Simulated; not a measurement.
# KHgS: a trial structure relaxed, part 2 of 3

Where does KHgS go from the start given, LaSF type (P4/nmm, No. 129)?

DFT PBE, scalar-relativistic, plane waves, PAW. The steps go on from the part before.

## 3. Rough relaxation on the coarse mesh

The input, input.yaml:

```yaml
crystal:
  lattice:
    - [4.4262790704, 0.0, 0.0]
    - [0.0, 4.4262790704, 0.0]
    - [0.0, 0.0, 7.6364763694]
  atoms:
    - { symbol: K, position: [0.5, 0.0, 0.648] }
    - { symbol: K, position: [0.0, 0.5, 0.352] }
    - { symbol: Hg, position: [0.5, 0.0, 0.2305] }
    - { symbol: Hg, position: [0.0, 0.5, 0.7695] }
    - { symbol: S, position: [0.0, 0.0, 0.0] }
    - { symbol: S, position: [0.5, 0.5, 0.0] }
basis:
  ecutwfc: 420
kpoints:
  mp_grid: { grid: [4, 4, 2] }
hamiltonian:
  xc: pbe
scf:
  occupations: { method: gaussian, width: 0.1 }
  lower_state_search: "off"
output:
  forces: true
  stress: true
  eigenvalues: true
relax:
  adjacent_minimum: "off"
  f_tol: 0.04
  max_steps: 70
  cell: { stress_tol: 0.4 }
```

On the command line:

```bash
dft run input.yaml --threads 1 --pin off --max-ram 2560MiB --backend cpu --events-out ev --progress --plain --runs-dir out
```

What it wrote:

```text
Warning: RAYON_NUM_THREADS=1 ignored (pool sized by the plan → 1); use --threads N
Engine: dft, aarch64-unknown-linux-gnu
Pseudopotentials: kind: paw
Pseudopotential: K, paw, valence charge 9, recommended cutoff 420 eV (normal), K.paw
Pseudopotential: Hg, paw, valence charge 20, recommended cutoff 420 eV (normal), Hg.paw
Pseudopotential: S, paw, valence charge 6, recommended cutoff 420 eV (normal), S.paw
Functional definition: PBE
  parameter kappa = 0.804
  parameter beta = 0.06672455060314922
  exchange = pbe_x(kappa = kappa, mu = beta*pi^2/3)
  correlation = pbe_c(beta = beta)
Crystal: 6 atoms, lattice volume = 149.613 Å³
Basis set: ecut = 420 eV, 2961 PW (Γ), exchange–correlation on 60×60×108 points (8 copies of the dense FFT grid, shifted against one another)
Bands: 42, of which v1, the nominal top of the filled ones, is band 35 counted from 1 (34 counted from 0)
Symmetry: 16 space group operations
Space group: P4/nmm (ITA 129), of the structure as read, at distance tolerance 5.3e-5 Å
k-points: 12 of 32
Non-local potential: K, projectors of the file, l = 0: 3, l = 1: 2, l = 2: 2
Non-local potential: Hg, projectors of the file, l = 0: 3, l = 1: 2, l = 2: 2, l = 3: 1
Non-local potential: S, projectors of the file, l = 0: 2, l = 1: 2, l = 2: 2
PAW form: soft (Blöchl's): semilocal exchange-correlation on the pseudo side does not see the compensation charge
PAW one-centre angular grid: K, 110 points (default); XC on 64 Gauss nodes
PAW one-centre angular grid: Hg, 590 points (default); XC on 64 Gauss nodes
PAW one-centre angular grid: S, 110 points (default); XC on 64 Gauss nodes
Initial density: superposition of atomic densities (neutral atoms: chi_scale 0, normalization atom), corrected by the library's trained network
Initial wavefunctions: pseudopotential atomic-orbital guess
Functional: x = pbe(κ = 0.804, μ = 0.2195149727645171), c = pbe(β = 0.06672455060314922)
SCF iter   1: F=—  HF=-32507.239262 eV  |F-HF|=—  |Δ(HF+E_count)|=         —  Δρ=7.10e-3  dr2=3.34e-1  ethr=1.77e-3  ⟨swp⟩=8.0  Hψ=1980  notcnv=0  defer=1
preconditioner: auto → LDOS  [metal: Δε(μ)=0.079 eV  Ē_g=10.884 eV  σ=0.100 eV  W_gap=0.40  n_scr=36 (ndim 8)  ℏωp=21.5 eV  f_vac=0.042  D(μ)=4.89/eV (n_scr^D=36)  β→1.0]
SCF iter   2: F=—  HF=-32507.209606 eV  |F-HF|=—  |Δ(HF+E_count)|=   2.97e-2  Δρ=4.78e-3  dr2=4.96e-2  ethr=4.77e-4  ⟨swp⟩=2.4  Hψ=832  notcnv=0  defer=26
SCF iter   3: F=—  HF=-32507.199515 eV  |F-HF|=—  |Δ(HF+E_count)|=   1.01e-2  Δρ=2.53e-3  dr2=3.23e-2  ethr=7.09e-5  ⟨swp⟩=2.2  Hψ=811  notcnv=0  defer=26
SCF iter   4: F=—  HF=-32507.194686 eV  |F-HF|=—  |Δ(HF+E_count)|=   4.83e-3  Δρ=5.36e-4  dr2=6.88e-4  ethr=4.62e-5  ⟨swp⟩=2.1  Hψ=679  notcnv=0  defer=26
SCF iter   5: F=—  HF=-32507.194563 eV  |F-HF|=—  |Δ(HF+E_count)|=   1.23e-4  Δρ=1.36e-4  dr2=2.62e-5  ethr=9.83e-7  ⟨swp⟩=2.0  Hψ=735  notcnv=0  defer=24
SCF iter   6: F=—  HF=-32507.194735 eV  |F-HF|=—  |Δ(HF+E_count)|=   1.72e-4  Δρ=5.64e-5  dr2=6.87e-6  ethr=3.74e-8  ⟨swp⟩=2.0  Hψ=893  notcnv=0  defer=24
SCF iter   7: F=—  HF=-32507.194735 eV  |F-HF|=—  |Δ(HF+E_count)|=   5.97e-7  Δρ=1.16e-5  dr2=1.63e-7  ethr=9.82e-9  ⟨swp⟩=2.2  Hψ=756  notcnv=0  defer=24
SCF iter   8: F=-32507.194735 eV  HF=-32507.194735 eV  |F-HF|=1.53e-8  |Δ(HF+E_count)|=   1.09e-7  Δρ=4.68e-6  dr2=3.25e-8  ethr=1.43e-10  ⟨swp⟩=9.8  Hψ=2193  notcnv=0
SCF 1 converged in 8 iterations: F = -32507.194735 eV  dr2 = 3.25e-8
relax step   1: F+E_penalty+E_count = -32507.19473546 eV  Δ(F+E_penalty+E_count) = +0.000e0 eV  max|allowed force component| = 7.531e-1 eV/Å  Δτ_max = 0.0000 Å  P = +5.917 GPa  Ω = 149.613 Å³  (8 SCF iters, dr2 threshold 1.00e-7 eV, accepted)
Crystal: 6 atoms, lattice volume = 169.496 Å³
Basis set: ecut = 420 eV, 3307 PW (Γ), exchange–correlation on 60×60×108 points (8 copies of the dense FFT grid, shifted against one another)
Initial density: handed on by an earlier stage of this run
Initial wavefunctions: those handed on with the density
SCF iter   1: F=—  HF=-32508.582241 eV  |F-HF|=—  |Δ(HF+E_count)|=         —  Δρ=2.23e-2  dr2=5.14e0  ethr=3.10e-3  ⟨swp⟩=8.1  Hψ=2088  notcnv=0
preconditioner: auto → LDOS  [metal: Δε(μ)=0.093 eV  Ē_g=10.772 eV  σ=0.100 eV  W_gap=0.44  n_scr=36 (ndim 8)  ℏωp=20.2 eV  f_vac=0.080  D(μ)=4.44/eV (n_scr^D=36)  β→1.0]
SCF iter   2: F=—  HF=-32508.261919 eV  |F-HF|=—  |Δ(HF+E_count)|=   3.20e-1  Δρ=2.53e-2  dr2=1.39e0  ethr=3.10e-3  ⟨swp⟩=3.1  Hψ=1018  notcnv=0  defer=20
SCF iter   3: F=—  HF=-32507.863897 eV  |F-HF|=—  |Δ(HF+E_count)|=   3.98e-1  Δρ=5.77e-3  dr2=1.55e-1  ethr=1.99e-3  ⟨swp⟩=2.5  Hψ=901  notcnv=0  defer=21
SCF iter   4: F=—  HF=-32507.836689 eV  |F-HF|=—  |Δ(HF+E_count)|=   2.72e-2  Δρ=3.22e-3  dr2=2.66e-2  ethr=2.21e-4  ⟨swp⟩=2.4  Hψ=751  notcnv=0  defer=21
SCF iter   5: F=—  HF=-32507.830567 eV  |F-HF|=—  |Δ(HF+E_count)|=   6.12e-3  Δρ=9.60e-4  dr2=3.64e-3  ethr=3.79e-5  ⟨swp⟩=2.6  Hψ=870  notcnv=0  defer=21
SCF iter   6: F=—  HF=-32507.830207 eV  |F-HF|=—  |Δ(HF+E_count)|=   3.61e-4  Δρ=3.65e-4  dr2=2.66e-4  ethr=5.21e-6  ⟨swp⟩=2.2  Hψ=689  notcnv=0  defer=21
SCF iter   7: F=—  HF=-32507.830129 eV  |F-HF|=—  |Δ(HF+E_count)|=   7.78e-5  Δρ=7.21e-5  dr2=2.05e-5  ethr=3.79e-7  ⟨swp⟩=2.0  Hψ=782  notcnv=0  defer=21
SCF iter   8: F=—  HF=-32507.830133 eV  |F-HF|=—  |Δ(HF+E_count)|=   4.49e-6  Δρ=2.28e-5  dr2=1.05e-6  ethr=2.93e-8  ⟨swp⟩=2.6  Hψ=731  notcnv=0  defer=21
SCF iter   9: F=-32507.830133 eV  HF=-32507.830134 eV  |F-HF|=3.20e-7  |Δ(HF+E_count)|=   3.02e-7  Δρ=1.15e-5  dr2=4.25e-7  ethr=8.57e-10  ⟨swp⟩=11.0  Hψ=2203  notcnv=0
SCF 2 converged in 9 iterations: F = -32507.830133 eV  dr2 = 4.25e-7
relax step   2: F+E_penalty+E_count = -32507.83013343 eV  Δ(F+E_penalty+E_count) = -6.354e-1 eV  max|allowed force component| = 3.887e-1 eV/Å  Δτ_max = 0.1935 Å  P = +1.235 GPa  Ω = 169.496 Å³  energy of the carried Pulay correction = -2.264e-3 eV  (9 SCF iters, dr2 threshold 6.00e-7 eV, accepted)
Crystal: 6 atoms, lattice volume = 179.593 Å³
Basis set: ecut = 420 eV, 3469 PW (Γ), exchange–correlation on 60×60×108 points (8 copies of the dense FFT grid, shifted against one another)
SCF iter   1: F=—  HF=-32508.496159 eV  |F-HF|=—  |Δ(HF+E_count)|=         —  Δρ=1.76e-2  dr2=2.79e0  ethr=3.10e-3  ⟨swp⟩=8.1  Hψ=2101  notcnv=0  defer=12
preconditioner: auto → LDOS  [insulator: Δε(μ)=0.098 eV  Ē_g=10.625 eV  σ=0.100 eV  W_gap=0.51  n_scr=36 (ndim 8)  ℏωp=19.6 eV  f_vac=0.114  D(μ)=5.78/eV (n_scr^D=36)  ε∞_Penn≈4.4  β→1.0]
SCF iter   2: F=—  HF=-32508.270326 eV  |F-HF|=—  |Δ(HF+E_count)|=   2.26e-1  Δρ=1.66e-2  dr2=6.51e-1  ethr=3.10e-3  ⟨swp⟩=3.0  Hψ=1002  notcnv=0  defer=22
SCF iter   3: F=—  HF=-32508.109018 eV  |F-HF|=—  |Δ(HF+E_count)|=   1.61e-1  Δρ=6.13e-3  dr2=3.61e-1  ethr=9.31e-4  ⟨swp⟩=2.6  Hψ=856  notcnv=0  defer=22
SCF iter   4: F=—  HF=-32508.079306 eV  |F-HF|=—  |Δ(HF+E_count)|=   2.97e-2  Δρ=4.53e-3  dr2=1.04e-1  ethr=5.16e-4  ⟨swp⟩=1.2  Hψ=602  notcnv=0  defer=21
SCF iter   5: F=—  HF=-32508.061540 eV  |F-HF|=—  |Δ(HF+E_count)|=   1.78e-2  Δρ=1.10e-3  dr2=3.84e-3  ethr=1.48e-4  ⟨swp⟩=2.1  Hψ=732  notcnv=0  defer=21
SCF iter   6: F=—  HF=-32508.060906 eV  |F-HF|=—  |Δ(HF+E_count)|=   6.34e-4  Δρ=6.01e-4  dr2=1.49e-3  ethr=5.48e-6  ⟨swp⟩=2.0  Hψ=708  notcnv=0  defer=21
SCF iter   7: F=—  HF=-32508.060784 eV  |F-HF|=—  |Δ(HF+E_count)|=   1.22e-4  Δρ=1.54e-4  dr2=8.47e-5  ethr=2.13e-6  ⟨swp⟩=2.0  Hψ=503  notcnv=0  defer=21
SCF iter   8: F=—  HF=-32508.061284 eV  |F-HF|=—  |Δ(HF+E_count)|=   4.99e-4  Δρ=4.13e-5  dr2=8.25e-6  ethr=1.21e-7  ⟨swp⟩=2.0  Hψ=702  notcnv=0  defer=21
SCF iter   9: F=—  HF=-32508.061286 eV  |F-HF|=—  |Δ(HF+E_count)|=   2.75e-6  Δρ=1.98e-5  dr2=8.27e-7  ethr=1.18e-8  ⟨swp⟩=3.0  Hψ=797  notcnv=0  defer=21
SCF iter  10: F=-32508.061286 eV  HF=-32508.061286 eV  |F-HF|=2.34e-8  |Δ(HF+E_count)|=   5.69e-8  Δρ=3.28e-6  dr2=2.41e-8  ethr=8.57e-10  ⟨swp⟩=10.5  Hψ=2103  notcnv=0
SCF 3 converged in 10 iterations: F = -32508.061286 eV  dr2 = 2.41e-8
relax step   3: F+E_penalty+E_count = -32508.06128624 eV  Δ(F+E_penalty+E_count) = -2.312e-1 eV  max|allowed force component| = 2.238e-1 eV/Å  Δτ_max = 0.1837 Å  P = +0.124 GPa  Ω = 179.593 Å³  energy of the carried Pulay correction = -3.310e-3 eV  (10 SCF iters, dr2 threshold 6.00e-7 eV, accepted)
[... from here on, the SCF cycles and remarks between the steps are left out ...]
relax step   4: F+E_penalty+E_count = -32508.24948946 eV  Δ(F+E_penalty+E_count) = -1.882e-1 eV  max|allowed force component| = 2.542e-1 eV/Å  Δτ_max = 0.1948 Å  P = -0.142 GPa  Ω = 186.336 Å³  energy of the carried Pulay correction = -3.974e-3 eV  (9 SCF iters, dr2 threshold 6.00e-7 eV, accepted)
relax step   5: F+E_penalty+E_count = -32508.29379806 eV  Δ(F+E_penalty+E_count) = -4.431e-2 eV  max|allowed force component| = 2.805e-1 eV/Å  Δτ_max = 0.1726 Å  P = -0.531 GPa  Ω = 193.206 Å³  energy of the carried Pulay correction = -4.623e-3 eV  (10 SCF iters, dr2 threshold 6.00e-7 eV, accepted)
relax step   6: F+E_penalty+E_count = -32508.34269172 eV  Δ(F+E_penalty+E_count) = -4.889e-2 eV  max|allowed force component| = 1.637e-1 eV/Å  Δτ_max = 0.1032 Å  P = -0.351 GPa  Ω = 189.500 Å³  energy of the carried Pulay correction = -4.276e-3 eV  (9 SCF iters, dr2 threshold 6.00e-7 eV, accepted)
relax step   7: F+E_penalty+E_count = -32508.37793380 eV  Δ(F+E_penalty+E_count) = -3.524e-2 eV  max|allowed force component| = 3.127e-2 eV/Å  Δτ_max = 0.1098 Å  P = -0.085 GPa  Ω = 185.616 Å³  energy of the carried Pulay correction = -3.904e-3 eV  (8 SCF iters, dr2 threshold 6.00e-7 eV, accepted)
relax step   8: F+E_penalty+E_count = -32508.42327103 eV  Δ(F+E_penalty+E_count) = -4.534e-2 eV  max|allowed force component| = 3.113e-2 eV/Å  Δτ_max = 0.0000 Å  P = +0.402 GPa  Ω = 185.616 Å³  stress off target by 5.57e-1 GPa  SCF on the basis re-selected at this cell (its energy is not comparable with the rows above)  (8 SCF iters)
relax step   9: F+E_penalty+E_count = -32508.42767060 eV  Δ(F+E_penalty+E_count) = -4.400e-3 eV  max|allowed force component| = 7.191e-2 eV/Å  Δτ_max = 0.0325 Å  P = -0.235 GPa  Ω = 190.020 Å³  energy of the carried Pulay correction = -4.209e-4 eV  (6 SCF iters, dr2 threshold 6.00e-7 eV, accepted)
relax step  10: F+E_penalty+E_count = -32508.43055887 eV  Δ(F+E_penalty+E_count) = -2.888e-3 eV  max|allowed force component| = 1.224e-3 eV/Å  Δτ_max = 0.0292 Å  P = +0.035 GPa  Ω = 188.528 Å³  energy of the carried Pulay correction = -2.702e-4 eV  (7 SCF iters, dr2 threshold 3.23e-7 eV, accepted)
iter 1 solved again at ethr=3.70e-7 eV; its pass at ethr=3.10e-3 eV (dr2=2.59e-4 eV) is discarded
SCF iter   1: F=—  HF=-32508.428653 eV  |F-HF|=—  |Δ(HF+E_count)|=         —  Δρ=1.39e-4  dr2=2.00e-6  ethr=3.70e-7  ⟨swp⟩=3.0  Hψ=3272  notcnv=0
preconditioner: auto → LDOS  [metal: Δε(μ)=0.001 eV  Ē_g=10.616 eV  σ=0.100 eV  W_gap=0.00  n_scr=36 (ndim 8)  ℏωp=19.1 eV  f_vac=0.168  D(μ)=6.67/eV (n_scr^D=48)  β→1.0]
SCF iter   2: F=—  HF=-32508.430807 eV  |F-HF|=—  |Δ(HF+E_count)|=   2.15e-3  Δρ=7.78e-6  dr2=4.66e-7  ethr=2.85e-9  ⟨swp⟩=2.2  Hψ=839  notcnv=0
SCF iter   3: F=—  HF=-32508.430807 eV  |F-HF|=—  |Δ(HF+E_count)|=   1.69e-7  Δρ=5.88e-6  dr2=1.22e-7  ethr=6.66e-10  ⟨swp⟩=2.0  Hψ=795  notcnv=0
SCF iter   4: F=—  HF=-32508.430808 eV  |F-HF|=—  |Δ(HF+E_count)|=   3.86e-7  Δρ=4.37e-6  dr2=1.12e-7  ethr=1.74e-10  ⟨swp⟩=2.2  Hψ=804  notcnv=0
SCF iter   5: F=—  HF=-32508.430808 eV  |F-HF|=—  |Δ(HF+E_count)|=   1.76e-8  Δρ=1.77e-6  dr2=6.04e-9  ethr=1.60e-10  ⟨swp⟩=2.0  Hψ=706  notcnv=0
SCF iter   6: F=-32508.430808 eV  HF=-32508.430808 eV  |F-HF|=1.03e-9  |Δ(HF+E_count)|=   1.63e-9  Δρ=4.92e-7  dr2=5.74e-10  ethr=5.49e-12  ⟨swp⟩=5.7  Hψ=1827  notcnv=0
SCF 11 converged in 6 iterations: F = -32508.430808 eV  dr2 = 5.74e-10
relax step  11: F+E_penalty+E_count = -32508.43080755 eV  Δ(F+E_penalty+E_count) = -2.487e-4 eV  max|allowed force component| = 1.162e-3 eV/Å  Δτ_max = 0.0000 Å  P = +0.033 GPa  Ω = 188.528 Å³  stress off target by 4.20e-2 GPa  SCF on the basis re-selected at this cell (its energy is not comparable with the rows above)  (6 SCF iters)
basis re-selected at this cell: Δ(F+E_penalty+E_count) = -2.487e-4 eV, ΔP = -0.002 GPa vs the last step (what re-selecting the basis moved, of the pressure what is left beyond the Pulay correction that the steps carried, after the strain that the cell walked since its last selection, with what the two solves' SCF thresholds leave and, on support functions, any second-order correction that the steps lacked; it is no measure of the basis error at this ecutwfc). This SCF's stress stands 4.20e-2 GPa from its target on what of the cell is left free (relax.cell.stress_tol is 4.00e-1 GPa) and its largest allowed force component is 1.16e-3 eV/Å (relax.f_tol is 4.00e-2 eV/Å): within both
SCF converged after 6 iterations
Free energy (F): -32508.430808 eV
Harris-Foulkes:  -32508.430808 eV  (|F-HF|=1.03e-9)
Internal energy: -32508.397421 eV  (E = F + TS)
E sigma→0 (E₀):  -32508.414114 eV
Entropy (-TS):   -0.033387 eV (-5.564 meV/atom)
Fermi energy:    5.791715 eV
--- Per-component energies (eV) ---
  E_band       = -1283.958406
  E_kinetic    = 1926.660327
  E_local      = -9202.403060  (includes V_loc(G=0)·N_el)
  E_nonlocal   = 228.140270
  E_hartree    = 3871.186618
  E_xc         = -903.764650
  E_vxc        = -1026.854746  (∫ρ·V_xc dr)
  E_paw        = -22653.547439  (= ΣΔE_a)
  E_vpaw       = -951.877696  (= ΣTr[D̂ρ^β])
  E_aug_tail   = 0.001849  (compensation charges beyond the density's cutoff)
  E_ewald      = -5774.671335
  E_smearing   = -0.033387  (= −TS)
  E_closure    = 0.000000  (closes the sum)
  Σ components = -32508.430808   (vs F -32508.430808, Δ=0.00e0)
--- Forces (eV/Å), atoms counted from 1 ---
  atom   1  K      0.00000000     0.00000000    -0.00116196
  atom   2  K      0.00000000     0.00000000     0.00116196
  atom   3  Hg     0.00000000     0.00000000     0.00009329
  atom   4  Hg     0.00000000     0.00000000    -0.00009329
  atom   5  S     -0.00000000     0.00000000     0.00000000
  atom   6  S     -0.00000000     0.00000000     0.00000000
  max |Σ_I F_I| component: 2.17e-19 eV/Å
--- Stress (GPa, compression-positive) ---
        0.041995       0.000000       0.000000
        0.000000       0.041995       0.000000
        0.000000       0.000000       0.015278
  P = ⅓ Tr σ = 0.0331 GPa (0.331 kbar)
--- Band table (eV; the first three rows and the last of 12) ---
  k-point 0: bands = ["-108.2941", "-108.2941", "-56.7933", "-56.7933", "-56.7205", "-56.7205", "-56.7204", "-56.7204", "-24.5000", "-24.4967", "-8.1289", "-8.0181", "-8.0126", "-8.0126", "-7.9880", "-7.9880", "-6.1519", "-5.4431", "-0.4994", "-0.4994", "-0.4147", "-0.3873", "-0.2485", "-0.2485", "-0.2355", "-0.2011", "-0.1018", "0.2428", "1.6647", "3.3212", "3.3212", "3.3499", "4.8479", "5.1066", "5.1066", "6.0746", "7.8181", "9.3480", "10.1630", "10.1630", "10.1824", "10.5544"]
  k-point 1: bands = ["-108.2941", "-108.2941", "-56.7933", "-56.7933", "-56.7205", "-56.7205", "-56.7204", "-56.7204", "-24.4994", "-24.4972", "-8.1216", "-8.0502", "-8.0072", "-8.0072", "-7.9939", "-7.9939", "-6.1305", "-5.4424", "-0.4865", "-0.4865", "-0.3933", "-0.3796", "-0.2527", "-0.2527", "-0.1977", "-0.1954", "-0.1052", "0.2458", "1.4689", "3.3117", "3.3117", "3.9329", "4.8166", "5.0771", "5.0771", "6.1617", "6.9697", "8.7187", "9.8052", "9.8052", "11.1173", "11.7753"]
  k-point 2: bands = ["-108.2941", "-108.2941", "-56.7933", "-56.7933", "-56.7205", "-56.7205", "-56.7204", "-56.7204", "-24.4993", "-24.4969", "-8.1068", "-8.0330", "-8.0227", "-8.0118", "-8.0090", "-7.9916", "-6.0250", "-5.5204", "-0.4779", "-0.4417", "-0.3656", "-0.3651", "-0.3174", "-0.2474", "-0.1969", "-0.1571", "-0.1029", "0.1471", "1.6058", "2.7401", "3.4924", "3.5288", "4.5365", "4.7746", "5.3458", "6.2333", "8.3747", "8.9231", "10.0078", "10.1432", "10.2449", "10.3789"]
  k-point 11: bands = ["-108.2941", "-108.2941", "-56.7933", "-56.7933", "-56.7205", "-56.7205", "-56.7204", "-56.7204", "-24.4975", "-24.4975", "-8.0512", "-8.0512", "-8.0442", "-8.0442", "-8.0273", "-8.0273", "-5.6674", "-5.6674", "-0.3008", "-0.3008", "-0.3006", "-0.3006", "-0.2258", "-0.2258", "-0.1969", "-0.1969", "-0.0623", "-0.0623", "1.0596", "1.0596", "3.6886", "3.6886", "5.3845", "5.3845", "5.7912", "5.7912", "8.9234", "8.9234", "9.8424", "9.8424", "10.6401", "10.6401"]
--- Relaxed structure (9 steps of the walk, 9 accepted, 2 SCFs on fresh bases) ---
  F+E_penalty+E_count = -32508.43080755 eV   max|allowed force component| = 1.162e-3 eV/Å   (the final SCF, on the basis selected at the relaxed cell)
  cell:  # Å, volume = 188.5280 Å³
    - [5.1982118657571155, 1.445212097799146e-33, 0.0]
    - [1.445212097799146e-33, 5.1982118657571155, 0.0]
    - [0.0, 0.0, 6.976987906568861]
  atoms:
    - { symbol: K, position: [0.5, -2.3795222162564513e-36, 0.7089351528066563] }
    - { symbol: K, position: [-8.328327756897537e-35, 0.5, 0.2910648471933438] }
    - { symbol: Hg, position: [0.5, -3.0593857066154344e-36, 0.18675443658434523] }
    - { symbol: Hg, position: [-5.744846493533404e-35, 0.5, 0.8132455634156546] }
    - { symbol: S, position: [1.2339522350015533e-34, -4.759044432512877e-36, -3.7860469324307483e-19] }
    - { symbol: S, position: [0.5, 0.5, -3.786046932430752e-19] }
```

It took 72 s on 1 thread of Arm Neoverse V1, shared host; peak memory 0.44 GiB.

The steps of the relaxation:

```csv
step,E - E(step 1) (eV/cell),largest force component (eV/Å),pressure (GPa),volume (Å³)
1,0.0000,0.7531,5.92,149.61
2,-0.6354,0.3887,1.24,169.50
3,-0.8666,0.2238,0.12,179.59
4,-1.0548,0.2542,-0.14,186.34
5,-1.0991,0.2805,-0.53,193.21
6,-1.1480,0.1637,-0.35,189.50
7,-1.1832,0.0313,-0.08,185.62
8,-1.2285,0.0311,0.40,185.62
9,-1.2329,0.0719,-0.23,190.02
10,-1.2358,0.0012,0.04,188.53
11,-1.2361,0.0012,0.03,188.53
```

Step 1 is the start. Steps 8, 11 each repeat the geometry before them on a plane-wave basis chosen anew, so the energy can jump there without any move.

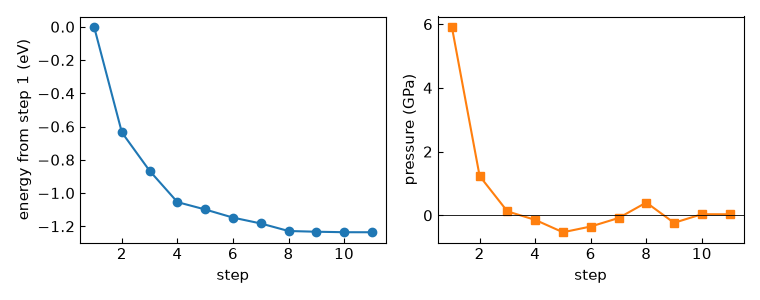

Energy and pressure along the relaxation.

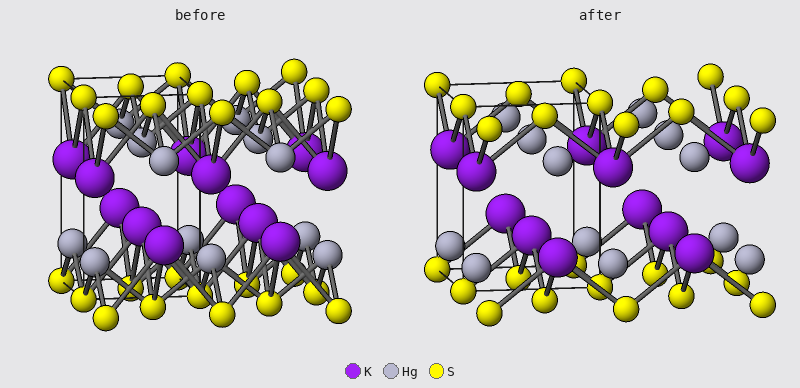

Before and after, at one scale.

|  | before | after | change |
| --- | --- | --- | --- |
| a (Å) | 4.426 | 5.198 | +17.4 % |
| b (Å) | 4.426 | 5.198 | +17.4 % |
| c (Å) | 7.636 | 6.977 | -8.6 % |
| volume (Å³/atom) | 24.94 | 31.42 | +26.0 % |
| shortest distance (Å) | 2.828 | 2.907 | +2.8 % |
| space group (0.01 Å) | P4/nmm | P4/nmm | same |

Forces and stress were held to the start's 16 operations: a distortion of lower symmetry was not tested.

(Continued in part 3 of 3.)
